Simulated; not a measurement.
Molecular dynamics of SiN₂H₆ (part 1 of 5)

System: SiN₂H₆.
Method: RHF/def2-SVP.

It belongs to a series of runs on one base structure; here: dynamics from the start. Figures and captions count atoms from 1; the log counts them from 0 in places.

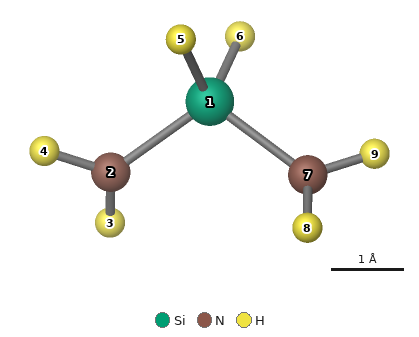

The input geometry (ball-and-stick view, seen at a tilt; atoms are numbered from 1 in the order of the input). Bond lengths as drawn: H–N 1.00 Å, H–Si 1.49 Å and N–Si 1.72 Å.

Summary:

```tsv
quantity	value
outcome	finished
mean temperature over the second half	776 K
trajectory	250 steps, 62.5 fs
ensemble	nvt_langevin
temperature in the input	1000.0 K
time step	0.25 fs
potential energy (last step)	−10916.6255 eV
mean-field energy (last step)	−10916.6255 eV
largest force (length of the vector) (last step)	3.774 eV/Å
hardware	1 thread of Intel Xeon (Sapphire Rapids), 32 GiB of memory available, shared host
wall time	2.9 min
peak memory	0.14 GiB
```

So short a trajectory is not equilibrated. The logged temperature at the start can lie below the typed one, since it is counted over all degrees of freedom.

The input:
```yaml
crystal:
  periodic: [false, false, false]
  atoms:
    - { symbol: Si, position_ang: [0.006159, -0.085754, 0.049447] }
    - { symbol: "N", position_ang: [-0.036962, -0.068819, 1.767271] }
    - { symbol: H, position_ang: [-0.896601, -0.080334, 2.279963] }
    - { symbol: H, position_ang: [0.719666, 0.296751, 2.309874] }
    - { symbol: H, position_ang: [1.454721, -0.091172, -0.283467] }
    - { symbol: H, position_ang: [-0.590624, 1.088832, -0.638555] }
    - { symbol: "N", position_ang: [-0.912962, -1.423983, -0.51436] }
    - { symbol: H, position_ang: [-0.744844, -2.35788, -0.195575] }
    - { symbol: H, position_ang: [-1.380753, -1.407142, -1.398398] }
basis:
  gaussian: { orbitals: def2-SVP }
hamiltonian:
  xc: hf
md:
  timestep: 0.25
  n_steps: 250
  ensemble: nvt_langevin
  temperature: 1000.0
  initial_velocities: maxwell_boltzmann
  seed: 201147
  friction: 0.05
```

Command:
```bash
dft run input.yaml --threads 1 --pin off --max-ram 2048MiB --backend cpu --events-out ev --progress --plain --runs-dir out
```

What the program printed:
```
Engine: dft, x86_64-unknown-linux-gnu
Functional definition: HF
  exchange = exact_x
  correlation = 0
819 factors; integrals over basis functions are off by at most 5.2e-4 eV
mean field evaluation 1: about -10913.9845 eV, gradient 3.9e1 eV
mean field evaluation 2: about -10914.0175 eV, gradient 3.9e1 eV
mean field evaluation 4: about -10917.2384 eV, gradient 2.5e0 eV
mean field evaluation 8: about -10917.2646 eV, gradient 2.2e-4 eV
mean field -10917.26462724 eV, -401.2020750635 hartree, gradient 1.0e-5 eV, S^2 0.000000; 0 other end points of the search recorded, 0 dependent functions left out
the calculation of the forces begins
reference -10917.26462724 eV, -401.2020750635 hartree; 17, 17 occupied and 59, 59 virtual orbitals, 819 factors
md step     0: t =     0.00 fs  T =   888.9 K  F+E_penalty+E_count = -10917.26462724 eV  E_kin = 1.034080 eV  (31 SCF iters)
these checks for a lower state are left out or cut short: starts, cluster_reference, orbital_swaps, neighbouring_geometries, increment
819 factors; integrals over basis functions are off by at most 5.3e-4 eV
mean field evaluation 16: about -10917.2582 eV, gradient 9.3e-4 eV
mean field -10917.25823646 eV, -401.2018402067 hartree, gradient 9.1e-6 eV, S^2 0.000000; 0 other end points of the search recorded, 0 dependent functions left out
the calculation of the forces begins
reference -10917.25823646 eV, -401.2018402067 hartree; 17, 17 occupied and 59, 59 virtual orbitals, 819 factors
md step     1: t =     0.25 fs  T =   892.3 K  F+E_penalty+E_count = -10917.25823646 eV  E_kin = 1.038047 eV  (30 SCF iters)
[... from here on the SCF iterations and repeated set-up lines of each step are left out, up to the last step ...]
md step     2: t =     0.50 fs  T =   978.8 K  F+E_penalty+E_count = -10917.24003900 eV  E_kin = 1.138651 eV  (30 SCF iters)
md step     3: t =     0.75 fs  T =   988.6 K  F+E_penalty+E_count = -10917.20994864 eV  E_kin = 1.150096 eV  (31 SCF iters)
md step     4: t =     1.00 fs  T =   891.1 K  F+E_penalty+E_count = -10917.16913026 eV  E_kin = 1.036626 eV  (32 SCF iters)
md step     5: t =     1.25 fs  T =   949.4 K  F+E_penalty+E_count = -10917.11665006 eV  E_kin = 1.104498 eV  (31 SCF iters)
md step     6: t =     1.50 fs  T =  1059.3 K  F+E_penalty+E_count = -10917.05110175 eV  E_kin = 1.232302 eV  (32 SCF iters)
md step     7: t =     1.75 fs  T =  1079.6 K  F+E_penalty+E_count = -10916.97935799 eV  E_kin = 1.255951 eV  (32 SCF iters)
md step     8: t =     2.00 fs  T =  1032.6 K  F+E_penalty+E_count = -10916.90524840 eV  E_kin = 1.201229 eV  (32 SCF iters)
md step     9: t =     2.25 fs  T =  1005.8 K  F+E_penalty+E_count = -10916.82693743 eV  E_kin = 1.170121 eV  (32 SCF iters)
md step    10: t =     2.50 fs  T =   903.0 K  F+E_penalty+E_count = -10916.75293552 eV  E_kin = 1.050497 eV  (32 SCF iters)
md step    11: t =     2.75 fs  T =   827.8 K  F+E_penalty+E_count = -10916.68822741 eV  E_kin = 0.963054 eV  (25 SCF iters)
md step    12: t =     3.00 fs  T =   802.6 K  F+E_penalty+E_count = -10916.63244276 eV  E_kin = 0.933691 eV  (25 SCF iters)
md step    13: t =     3.25 fs  T =   729.8 K  F+E_penalty+E_count = -10916.58402233 eV  E_kin = 0.849001 eV  (25 SCF iters)
md step    14: t =     3.50 fs  T =   753.1 K  F+E_penalty+E_count = -10916.54054202 eV  E_kin = 0.876079 eV  (25 SCF iters)
md step    15: t =     3.75 fs  T =   749.6 K  F+E_penalty+E_count = -10916.50418706 eV  E_kin = 0.872092 eV  (25 SCF iters)
md step    16: t =     4.00 fs  T =   701.5 K  F+E_penalty+E_count = -10916.47766432 eV  E_kin = 0.816119 eV  (25 SCF iters)
md step    17: t =     4.25 fs  T =   653.5 K  F+E_penalty+E_count = -10916.45916844 eV  E_kin = 0.760275 eV  (25 SCF iters)
md step    18: t =     4.50 fs  T =   662.4 K  F+E_penalty+E_count = -10916.45590420 eV  E_kin = 0.770566 eV  (25 SCF iters)
md step    19: t =     4.75 fs  T =   639.6 K  F+E_penalty+E_count = -10916.47102155 eV  E_kin = 0.744017 eV  (25 SCF iters)
md step    20: t =     5.00 fs  T =   687.8 K  F+E_penalty+E_count = -10916.50284355 eV  E_kin = 0.800200 eV  (24 SCF iters)
md step    21: t =     5.25 fs  T =   668.5 K  F+E_penalty+E_count = -10916.54273389 eV  E_kin = 0.777680 eV  (25 SCF iters)
md step    22: t =     5.50 fs  T =   711.1 K  F+E_penalty+E_count = -10916.58562725 eV  E_kin = 0.827250 eV  (34 SCF iters)
md step    23: t =     5.75 fs  T =   744.5 K  F+E_penalty+E_count = -10916.63224265 eV  E_kin = 0.866086 eV  (32 SCF iters)
md step    24: t =     6.00 fs  T =   758.6 K  F+E_penalty+E_count = -10916.67360250 eV  E_kin = 0.882541 eV  (32 SCF iters)
md step    25: t =     6.25 fs  T =   807.4 K  F+E_penalty+E_count = -10916.70658754 eV  E_kin = 0.939273 eV  (31 SCF iters)
md step    26: t =     6.50 fs  T =   866.3 K  F+E_penalty+E_count = -10916.73090282 eV  E_kin = 1.007772 eV  (31 SCF iters)
md step    27: t =     6.75 fs  T =   884.1 K  F+E_penalty+E_count = -10916.74311072 eV  E_kin = 1.028529 eV  (32 SCF iters)
md step    28: t =     7.00 fs  T =   854.2 K  F+E_penalty+E_count = -10916.74368127 eV  E_kin = 0.993693 eV  (32 SCF iters)
md step    29: t =     7.25 fs  T =   865.7 K  F+E_penalty+E_count = -10916.73620642 eV  E_kin = 1.007125 eV  (31 SCF iters)
md step    30: t =     7.50 fs  T =   809.4 K  F+E_penalty+E_count = -10916.71810358 eV  E_kin = 0.941558 eV  (32 SCF iters)
md step    31: t =     7.75 fs  T =   741.7 K  F+E_penalty+E_count = -10916.69269950 eV  E_kin = 0.862795 eV  (32 SCF iters)
md step    32: t =     8.00 fs  T =   693.9 K  F+E_penalty+E_count = -10916.66864301 eV  E_kin = 0.807202 eV  (25 SCF iters)
md step    33: t =     8.25 fs  T =   673.0 K  F+E_penalty+E_count = -10916.65292950 eV  E_kin = 0.782942 eV  (24 SCF iters)
md step    34: t =     8.50 fs  T =   630.3 K  F+E_penalty+E_count = -10916.65032464 eV  E_kin = 0.733220 eV  (25 SCF iters)
md step    35: t =     8.75 fs  T =   650.0 K  F+E_penalty+E_count = -10916.65275753 eV  E_kin = 0.756135 eV  (25 SCF iters)
md step    36: t =     9.00 fs  T =   560.9 K  F+E_penalty+E_count = -10916.65800733 eV  E_kin = 0.652543 eV  (25 SCF iters)
md step    37: t =     9.25 fs  T =   505.5 K  F+E_penalty+E_count = -10916.67731654 eV  E_kin = 0.588117 eV  (25 SCF iters)
md step    38: t =     9.50 fs  T =   564.0 K  F+E_penalty+E_count = -10916.71130599 eV  E_kin = 0.656160 eV  (30 SCF iters)
md step    39: t =     9.75 fs  T =   605.5 K  F+E_penalty+E_count = -10916.74972320 eV  E_kin = 0.704386 eV  (30 SCF iters)
md step    40: t =    10.00 fs  T =   590.0 K  F+E_penalty+E_count = -10916.78623321 eV  E_kin = 0.686315 eV  (31 SCF iters)
md step    41: t =    10.25 fs  T =   633.2 K  F+E_penalty+E_count = -10916.81886157 eV  E_kin = 0.736583 eV  (31 SCF iters)
md step    42: t =    10.50 fs  T =   673.5 K  F+E_penalty+E_count = -10916.84498093 eV  E_kin = 0.783542 eV  (31 SCF iters)
md step    43: t =    10.75 fs  T =   718.2 K  F+E_penalty+E_count = -10916.85778373 eV  E_kin = 0.835499 eV  (30 SCF iters)
md step    44: t =    11.00 fs  T =   642.6 K  F+E_penalty+E_count = -10916.85265915 eV  E_kin = 0.747584 eV  (30 SCF iters)
md step    45: t =    11.25 fs  T =   593.4 K  F+E_penalty+E_count = -10916.83340288 eV  E_kin = 0.690291 eV  (32 SCF iters)
md step    46: t =    11.50 fs  T =   565.7 K  F+E_penalty+E_count = -10916.80413951 eV  E_kin = 0.658097 eV  (32 SCF iters)
md step    47: t =    11.75 fs  T =   571.3 K  F+E_penalty+E_count = -10916.76799197 eV  E_kin = 0.664597 eV  (32 SCF iters)
md step    48: t =    12.00 fs  T =   522.5 K  F+E_penalty+E_count = -10916.72895950 eV  E_kin = 0.607865 eV  (25 SCF iters)
md step    49: t =    12.25 fs  T =   590.1 K  F+E_penalty+E_count = -10916.68927619 eV  E_kin = 0.686452 eV  (24 SCF iters)
md step    50: t =    12.50 fs  T =   563.4 K  F+E_penalty+E_count = -10916.65155676 eV  E_kin = 0.655417 eV  (25 SCF iters)
md step    51: t =    12.75 fs  T =   488.3 K  F+E_penalty+E_count = -10916.62428553 eV  E_kin = 0.568095 eV  (25 SCF iters)
md step    52: t =    13.00 fs  T =   432.7 K  F+E_penalty+E_count = -10916.61109145 eV  E_kin = 0.503321 eV  (25 SCF iters)
md step    53: t =    13.25 fs  T =   545.1 K  F+E_penalty+E_count = -10916.60780044 eV  E_kin = 0.634110 eV  (25 SCF iters)
md step    54: t =    13.50 fs  T =   579.3 K  F+E_penalty+E_count = -10916.61299632 eV  E_kin = 0.673893 eV  (25 SCF iters)
md step    55: t =    13.75 fs  T =   591.1 K  F+E_penalty+E_count = -10916.62938281 eV  E_kin = 0.687707 eV  (25 SCF iters)
md step    56: t =    14.00 fs  T =   657.4 K  F+E_penalty+E_count = -10916.65124030 eV  E_kin = 0.764779 eV  (25 SCF iters)
md step    57: t =    14.25 fs  T =   737.8 K  F+E_penalty+E_count = -10916.67768239 eV  E_kin = 0.858315 eV  (25 SCF iters)
md step    58: t =    14.50 fs  T =   787.5 K  F+E_penalty+E_count = -10916.70581111 eV  E_kin = 0.916103 eV  (25 SCF iters)
md step    59: t =    14.75 fs  T =   808.4 K  F+E_penalty+E_count = -10916.73119337 eV  E_kin = 0.940478 eV  (24 SCF iters)
md step    60: t =    15.00 fs  T =   839.5 K  F+E_penalty+E_count = -10916.75576914 eV  E_kin = 0.976676 eV  (31 SCF iters)
md step    61: t =    15.25 fs  T =   937.8 K  F+E_penalty+E_count = -10916.77566426 eV  E_kin = 1.090938 eV  (30 SCF iters)
md step    62: t =    15.50 fs  T =   915.6 K  F+E_penalty+E_count = -10916.78159350 eV  E_kin = 1.065156 eV  (30 SCF iters)
md step    63: t =    15.75 fs  T =   883.5 K  F+E_penalty+E_count = -10916.77633833 eV  E_kin = 1.027867 eV  (30 SCF iters)
md step    64: t =    16.00 fs  T =   840.5 K  F+E_penalty+E_count = -10916.76664716 eV  E_kin = 0.977774 eV  (31 SCF iters)
md step    65: t =    16.25 fs  T =   869.8 K  F+E_penalty+E_count = -10916.74956121 eV  E_kin = 1.011874 eV  (30 SCF iters)
md step    66: t =    16.50 fs  T =   862.5 K  F+E_penalty+E_count = -10916.72459700 eV  E_kin = 1.003411 eV  (30 SCF iters)
md step    67: t =    16.75 fs  T =   849.5 K  F+E_penalty+E_count = -10916.69902851 eV  E_kin = 0.988219 eV  (25 SCF iters)
md step    68: t =    17.00 fs  T =   769.8 K  F+E_penalty+E_count = -10916.68012544 eV  E_kin = 0.895527 eV  (25 SCF iters)
md step    69: t =    17.25 fs  T =   802.6 K  F+E_penalty+E_count = -10916.67054290 eV  E_kin = 0.933752 eV  (24 SCF iters)
md step    70: t =    17.50 fs  T =   819.6 K  F+E_penalty+E_count = -10916.67375533 eV  E_kin = 0.953507 eV  (31 SCF iters)
md step    71: t =    17.75 fs  T =   849.7 K  F+E_penalty+E_count = -10916.68572308 eV  E_kin = 0.988536 eV  (25 SCF iters)
md step    72: t =    18.00 fs  T =   853.4 K  F+E_penalty+E_count = -10916.69734988 eV  E_kin = 0.992801 eV  (30 SCF iters)
md step    73: t =    18.25 fs  T =   760.2 K  F+E_penalty+E_count = -10916.71004787 eV  E_kin = 0.884399 eV  (30 SCF iters)
md step    74: t =    18.50 fs  T =   833.5 K  F+E_penalty+E_count = -10916.72203341 eV  E_kin = 0.969592 eV  (32 SCF iters)
md step    75: t =    18.75 fs  T =   794.5 K  F+E_penalty+E_count = -10916.72497531 eV  E_kin = 0.924285 eV  (32 SCF iters)
md step    76: t =    19.00 fs  T =   830.6 K  F+E_penalty+E_count = -10916.71140795 eV  E_kin = 0.966299 eV  (32 SCF iters)
md step    77: t =    19.25 fs  T =   806.2 K  F+E_penalty+E_count = -10916.67864473 eV  E_kin = 0.937843 eV  (32 SCF iters)
md step    78: t =    19.50 fs  T =   847.9 K  F+E_penalty+E_count = -10916.63320098 eV  E_kin = 0.986399 eV  (31 SCF iters)
md step    79: t =    19.75 fs  T =   838.6 K  F+E_penalty+E_count = -10916.58211991 eV  E_kin = 0.975534 eV  (32 SCF iters)
md step    80: t =    20.00 fs  T =   788.8 K  F+E_penalty+E_count = -10916.52994460 eV  E_kin = 0.917665 eV  (25 SCF iters)
md step    81: t =    20.25 fs  T =   752.0 K  F+E_penalty+E_count = -10916.48343382 eV  E_kin = 0.874833 eV  (25 SCF iters)
md step    82: t =    20.50 fs  T =   772.9 K  F+E_penalty+E_count = -10916.44823785 eV  E_kin = 0.899195 eV  (25 SCF iters)
md step    83: t =    20.75 fs  T =   728.0 K  F+E_penalty+E_count = -10916.42584405 eV  E_kin = 0.846937 eV  (25 SCF iters)
md step    84: t =    21.00 fs  T =   797.9 K  F+E_penalty+E_count = -10916.42708079 eV  E_kin = 0.928276 eV  (25 SCF iters)
md step    85: t =    21.25 fs  T =   727.5 K  F+E_penalty+E_count = -10916.44675507 eV  E_kin = 0.846358 eV  (25 SCF iters)
md step    86: t =    21.50 fs  T =   814.6 K  F+E_penalty+E_count = -10916.47748201 eV  E_kin = 0.947634 eV  (25 SCF iters)
md step    87: t =    21.75 fs  T =   856.9 K  F+E_penalty+E_count = -10916.51893838 eV  E_kin = 0.996899 eV  (25 SCF iters)
md step    88: t =    22.00 fs  T =   919.4 K  F+E_penalty+E_count = -10916.56756429 eV  E_kin = 1.069535 eV  (25 SCF iters)
md step    89: t =    22.25 fs  T =   851.4 K  F+E_penalty+E_count = -10916.61989619 eV  E_kin = 0.990463 eV  (32 SCF iters)
md step    90: t =    22.50 fs  T =   839.6 K  F+E_penalty+E_count = -10916.66793662 eV  E_kin = 0.976779 eV  (32 SCF iters)
md step    91: t =    22.75 fs  T =   878.9 K  F+E_penalty+E_count = -10916.70291287 eV  E_kin = 1.022403 eV  (31 SCF iters)
md step    92: t =    23.00 fs  T =   954.7 K  F+E_penalty+E_count = -10916.72106852 eV  E_kin = 1.110608 eV  (31 SCF iters)
md step    93: t =    23.25 fs  T =   995.3 K  F+E_penalty+E_count = -10916.72182434 eV  E_kin = 1.157847 eV  (32 SCF iters)
md step    94: t =    23.50 fs  T =  1056.6 K  F+E_penalty+E_count = -10916.70468312 eV  E_kin = 1.229217 eV  (32 SCF iters)
md step    95: t =    23.75 fs  T =  1035.6 K  F+E_penalty+E_count = -10916.66839406 eV  E_kin = 1.204802 eV  (32 SCF iters)
md step    96: t =    24.00 fs  T =  1000.4 K  F+E_penalty+E_count = -10916.62006192 eV  E_kin = 1.163810 eV  (32 SCF iters)
md step    97: t =    24.25 fs  T =  1022.4 K  F+E_penalty+E_count = -10916.57062491 eV  E_kin = 1.189353 eV  (31 SCF iters)
md step    98: t =    24.50 fs  T =   887.7 K  F+E_penalty+E_count = -10916.53384981 eV  E_kin = 1.032718 eV  (25 SCF iters)
md step    99: t =    24.75 fs  T =   905.9 K  F+E_penalty+E_count = -10916.52293295 eV  E_kin = 1.053904 eV  (25 SCF iters)
md step   100: t =    25.00 fs  T =   911.1 K  F+E_penalty+E_count = -10916.54111382 eV  E_kin = 1.059916 eV  (25 SCF iters)
md step   101: t =    25.25 fs  T =  1028.6 K  F+E_penalty+E_count = -10916.58440309 eV  E_kin = 1.196648 eV  (25 SCF iters)
md step   102: t =    25.50 fs  T =  1088.4 K  F+E_penalty+E_count = -10916.64165012 eV  E_kin = 1.266167 eV  (32 SCF iters)
md step   103: t =    25.75 fs  T =  1077.5 K  F+E_penalty+E_count = -10916.70041426 eV  E_kin = 1.253542 eV  (32 SCF iters)
md step   104: t =    26.00 fs  T =  1065.5 K  F+E_penalty+E_count = -10916.75101737 eV  E_kin = 1.239496 eV  (32 SCF iters)
md step   105: t =    26.25 fs  T =  1029.5 K  F+E_penalty+E_count = -10916.78691813 eV  E_kin = 1.197626 eV  (32 SCF iters)
md step   106: t =    26.50 fs  T =   950.8 K  F+E_penalty+E_count = -10916.80998560 eV  E_kin = 1.106059 eV  (32 SCF iters)
md step   107: t =    26.75 fs  T =   952.8 K  F+E_penalty+E_count = -10916.82424029 eV  E_kin = 1.108394 eV  (31 SCF iters)
md step   108: t =    27.00 fs  T =   984.1 K  F+E_penalty+E_count = -10916.83392623 eV  E_kin = 1.144876 eV  (32 SCF iters)
md step   109: t =    27.25 fs  T =   894.9 K  F+E_penalty+E_count = -10916.84018033 eV  E_kin = 1.041122 eV  (25 SCF iters)
md step   110: t =    27.50 fs  T =  1033.0 K  F+E_penalty+E_count = -10916.84087451 eV  E_kin = 1.201704 eV  (25 SCF iters)
md step   111: t =    27.75 fs  T =  1107.8 K  F+E_penalty+E_count = -10916.83597561 eV  E_kin = 1.288780 eV  (25 SCF iters)
md step   112: t =    28.00 fs  T =  1165.9 K  F+E_penalty+E_count = -10916.82855204 eV  E_kin = 1.356314 eV  (25 SCF iters)
md step   113: t =    28.25 fs  T =  1157.8 K  F+E_penalty+E_count = -10916.81773445 eV  E_kin = 1.346930 eV  (32 SCF iters)
md step   114: t =    28.50 fs  T =  1082.7 K  F+E_penalty+E_count = -10916.80120548 eV  E_kin = 1.259551 eV  (33 SCF iters)
md step   115: t =    28.75 fs  T =  1047.8 K  F+E_penalty+E_count = -10916.77762082 eV  E_kin = 1.218986 eV  (25 SCF iters)
md step   116: t =    29.00 fs  T =  1063.2 K  F+E_penalty+E_count = -10916.75030244 eV  E_kin = 1.236880 eV  (25 SCF iters)
md step   117: t =    29.25 fs  T =  1035.3 K  F+E_penalty+E_count = -10916.72690949 eV  E_kin = 1.204432 eV  (25 SCF iters)
md step   118: t =    29.50 fs  T =  1015.9 K  F+E_penalty+E_count = -10916.71095363 eV  E_kin = 1.181813 eV  (25 SCF iters)
md step   119: t =    29.75 fs  T =   969.6 K  F+E_penalty+E_count = -10916.70069832 eV  E_kin = 1.127945 eV  (25 SCF iters)
md step   120: t =    30.00 fs  T =   973.5 K  F+E_penalty+E_count = -10916.69942609 eV  E_kin = 1.132557 eV  (24 SCF iters)
md step   121: t =    30.25 fs  T =   908.8 K  F+E_penalty+E_count = -10916.70687544 eV  E_kin = 1.057262 eV  (24 SCF iters)
md step   122: t =    30.50 fs  T =   868.6 K  F+E_penalty+E_count = -10916.71797167 eV  E_kin = 1.010534 eV  (24 SCF iters)
md step   123: t =    30.75 fs  T =   906.2 K  F+E_penalty+E_count = -10916.73203008 eV  E_kin = 1.054238 eV  (25 SCF iters)
md step   124: t =    31.00 fs  T =   920.6 K  F+E_penalty+E_count = -10916.74337445 eV  E_kin = 1.070978 eV  (32 SCF iters)
md step   125: t =    31.25 fs  T =   965.9 K  F+E_penalty+E_count = -10916.74792256 eV  E_kin = 1.123678 eV  (32 SCF iters)
md step   126: t =    31.50 fs  T =   965.1 K  F+E_penalty+E_count = -10916.74466976 eV  E_kin = 1.122704 eV  (32 SCF iters)
md step   127: t =    31.75 fs  T =   924.2 K  F+E_penalty+E_count = -10916.73564968 eV  E_kin = 1.075183 eV  (32 SCF iters)
md step   128: t =    32.00 fs  T =   904.6 K  F+E_penalty+E_count = -10916.72346271 eV  E_kin = 1.052407 eV  (32 SCF iters)
md step   129: t =    32.25 fs  T =   836.9 K  F+E_penalty+E_count = -10916.70978173 eV  E_kin = 0.973593 eV  (32 SCF iters)
md step   130: t =    32.50 fs  T =   850.1 K  F+E_penalty+E_count = -10916.69355830 eV  E_kin = 0.988951 eV  (32 SCF iters)
md step   131: t =    32.75 fs  T =   819.0 K  F+E_penalty+E_count = -10916.67473683 eV  E_kin = 0.952729 eV  (32 SCF iters)
md step   132: t =    33.00 fs  T =   694.0 K  F+E_penalty+E_count = -10916.65677643 eV  E_kin = 0.807341 eV  (25 SCF iters)
md step   133: t =    33.25 fs  T =   652.5 K  F+E_penalty+E_count = -10916.63929104 eV  E_kin = 0.759059 eV  (25 SCF iters)
md step   134: t =    33.50 fs  T =   691.5 K  F+E_penalty+E_count = -10916.62556893 eV  E_kin = 0.804462 eV  (25 SCF iters)
md step   135: t =    33.75 fs  T =   718.5 K  F+E_penalty+E_count = -10916.61940417 eV  E_kin = 0.835808 eV  (24 SCF iters)
md step   136: t =    34.00 fs  T =   740.0 K  F+E_penalty+E_count = -10916.62024973 eV  E_kin = 0.860890 eV  (25 SCF iters)
md step   137: t =    34.25 fs  T =   779.4 K  F+E_penalty+E_count = -10916.62666882 eV  E_kin = 0.906655 eV  (25 SCF iters)
```
